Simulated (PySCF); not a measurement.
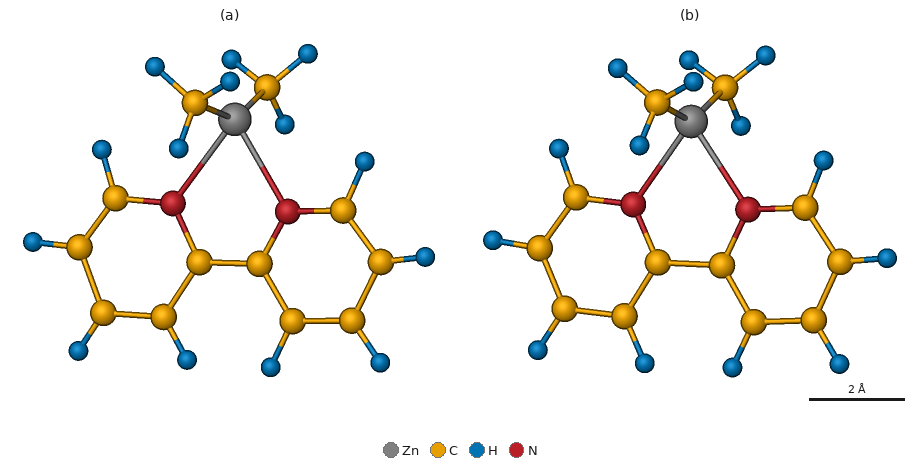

The structure of C12H14N2Zn before (left) and after (right) a relaxation, at one scale.

The picture is a ball-and-stick view, seen at a tilt.

The start comes from GFN2-xTB. Its atoms were then displaced at random by about 0.03 Å.

The calculation used PySCF, PBE0-D3(BJ)/def2-SVP geometry optimisation, gas phase. 

Summarise the run.

Answer. The atom that moves furthest after the best rigid fit is a C atom (0.095 Å). Largest moves by element: C 0.095 Å, H 0.091 Å, Zn 0.090 Å, N 0.042 Å. Near-neighbour distances that change, for instance: C–C 1.390 → 1.484 Å, C–C 1.481 → 1.393 Å, C–H 1.017 → 1.092 Å, C–Zn 2.071 → 1.999 Å. Among the angles between lasting bonds that change: C–C–H 115.8° → 121.5°, H–C–H 112.5° → 106.9°, C–C–C 113.7° → 119.1°. The energy falls by 110.4 kJ/mol in 12 geometry steps.

The PBE0-D3(BJ)/def2-SVP geometry optimisation behind this (29 atoms in its input) needed 6.4 min on 2 threads of Intel Xeon 6975P-C, with a peak memory of 2.7 GiB. The host was shared, so the time is rough.
